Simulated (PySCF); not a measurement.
**Run report: V⁺, atomic calculation**

V⁺, configuration 1s2 2s2 2p6 3s2 3p6 3d3 4s1, multiplicity 3. Computed at this level: unrestricted HSE06, dyall-av2z, non-relativistic, point nucleus (PySCF).

### Input
```python
from pyscf import gto, scf, dft, mp, cc
import basis_set_exchange as bse
mol = gto.M(atom="V 0 0 0", charge=1, spin=2, symmetry="D2h",
            basis=gto.basis.parse(bse.get_basis("dyall-av2z", elements=["V"], fmt="nwchem")))
mf = dft.UKS(mol, xc="HSE06")
mf.irrep_nelec = {'Ag': (3, 4), 'B1g': (1, 0), 'B2g': (1, 0), 'B3g': (1, 0), 'B1u': (2, 2), 'B2u': (2, 2), 'B3u': (2, 2)}
mf.kernel()
```

The script is an equivalent of what the driver set up; the driver started from orbitals of its own, so the log can be shorter than this script's would be, and it computed the properties (radii, ⟨L²⟩, response) afterwards. It held the occupations shell by shell, which the script's counts by irreducible representation don't always enforce.

Hardware: 1 CPU thread, shared host.

### Output (extracts)
```
damping factor = 0
level_shift factor = 0
DIIS = <class 'pyscf.scf.diis.CDIIS'>
diis_start_cycle = 1
diis_space = 10
diis_damp = 0
SCF conv_tol = 1e-09
SCF conv_tol_grad = None
number electrons alpha = 12  beta = 10
XC functionals = HSE06
    J. Heyd, G. E. Scuseria, and M. Ernzerhof.,  J. Chem. Phys. 118, 8207 (2003)
    J. Heyd, G. E. Scuseria, and M. Ernzerhof.,  J. Chem. Phys. 124, 219906 (2006)
    A. V. Krukau, O. A. Vydrov, A. F. Izmaylov, and G. E. Scuseria.,  J. Chem. Phys. 125, 224106 (2006)
cycle= 1 E= -943.432862446653  delta_E= -0.0102  |g|= 0.0115  |ddm|= 0.24
cycle= 2 E= -943.432905035092  delta_E= -4.26e-05  |g|= 0.00386  |ddm|= 0.0497
cycle= 3 E= -943.432907468452  delta_E= -2.43e-06  |g|= 0.00258  |ddm|= 0.003
cycle= 4 E= -943.432908903093  delta_E= -1.43e-06  |g|= 0.00013  |ddm|= 0.00219
cycle= 5 E= -943.432908907421  delta_E= -4.33e-09  |g|= 2.73e-05  |ddm|= 0.000385
cycle= 6 E= -943.432908907598  delta_E= -1.77e-10  |g|= 9.11e-07  |ddm|= 2.39e-05
converged SCF energy = -943.432908907598  <S^2> = 3.0007492  2S+1 = 3.6059668
```

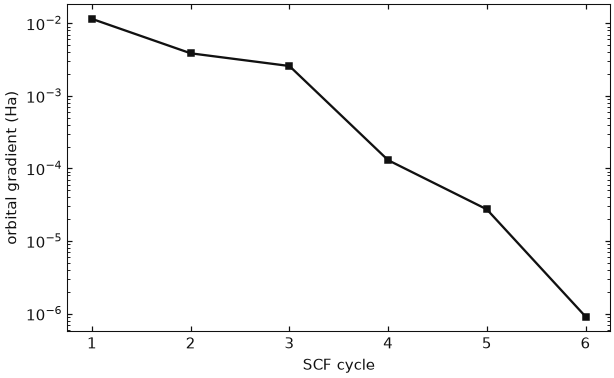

Figure 1. Convergence: orbital gradient against the SCF cycle. The residual falls at every step. It goes from 0.011 to 9.1×10⁻⁷ in 6 steps.

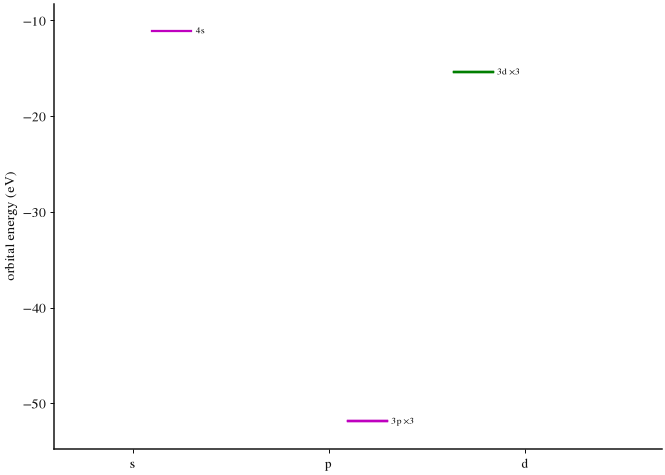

Figure 2. Orbital energies of the mean field, from the top down to −51.9 eV, by angular momentum, α spin at the left of each column and β at the right; ×n counts the orbitals under one label. The highest filled orbital is 4s β at −11.1 eV, the lowest empty one d α at −10.9 eV.

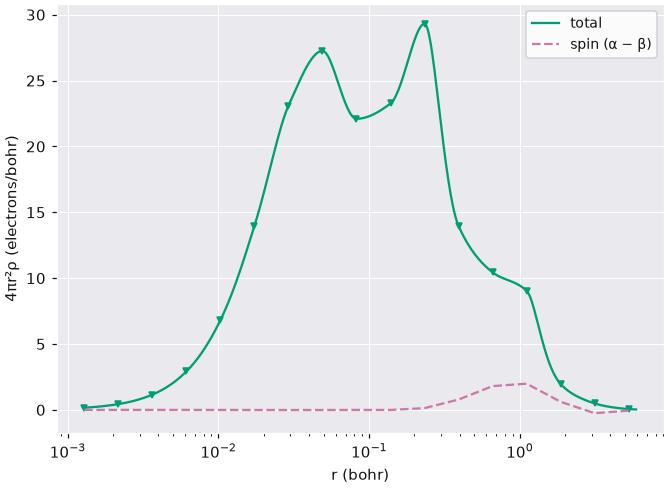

Figure 3. Spherically averaged radial density 4πr²ρ of the mean field and its spin part; markers are the stored points, which are sparse, and the line is a monotone interpolation between them. The largest stored value is 29.3 electrons/bohr at r = 0.23 bohr. Root-mean-square radii of the shells: 2p 0.305, 2s 0.337, 3s 1.03, 3p 1.11, 3d 1.51, 4s 3.36 bohr.

### Key numbers

```tsv
quantity	value
outcome	converged
total energy	−943.432909 hartree
kinetic energy	942.631512 hartree
⟨S²⟩	3.001
⟨L²⟩	12.01
SCF iterations	6
CPU time	3.8 s (integrals apart)
```

### Remarks

This is not the ground configuration of the species. ⟨S²⟩ is 3.00 where a pure state of this multiplicity has 2.00, so the determinant is spin-contaminated.
